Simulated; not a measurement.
# States layer by layer in WSi₂N₄ monolayer

The density of states of WSi₂N₄ monolayer, projected onto the atoms of each layer (PBE-D3(BJ), 60 × 60 k-points in the plane). Symbols along the top name the layers, the dashed line is the valence edge. The brightest or darkest 1 % of values share one colour.

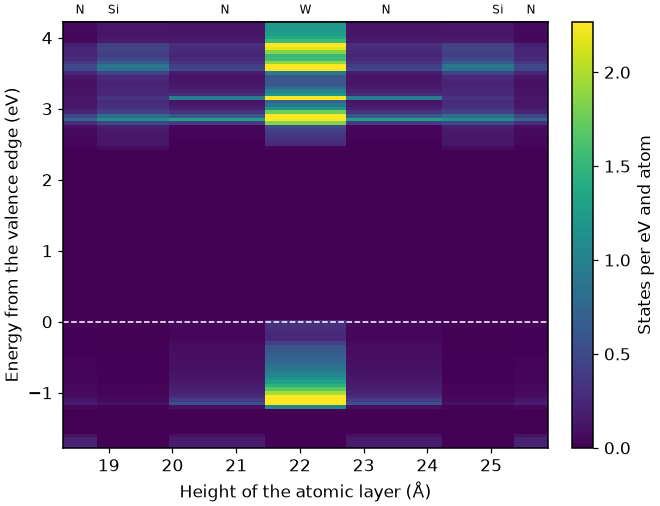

On this mesh of k-points the gap is 2.43 eV, and no layer has states in it. In the top 1 eV of the valence band the W layer at 22.1 Å has the most states per atom (0.73 per eV), in the lowest 1 eV of the conduction band the W layer at 22.1 Å (1.14). Spin–orbit coupling is left out. Whether such a sheet can be made isn't tested here.

Values given without a source come from calculations.

Run time: 68 s on 4 threads of AMD EPYC 9R14 (Zen 4), shared host (SCF, bands and DOS, PBE-D3(BJ), Si2WN4, 7 atoms, k-mesh 60×60×1, cutoff 420 eV).
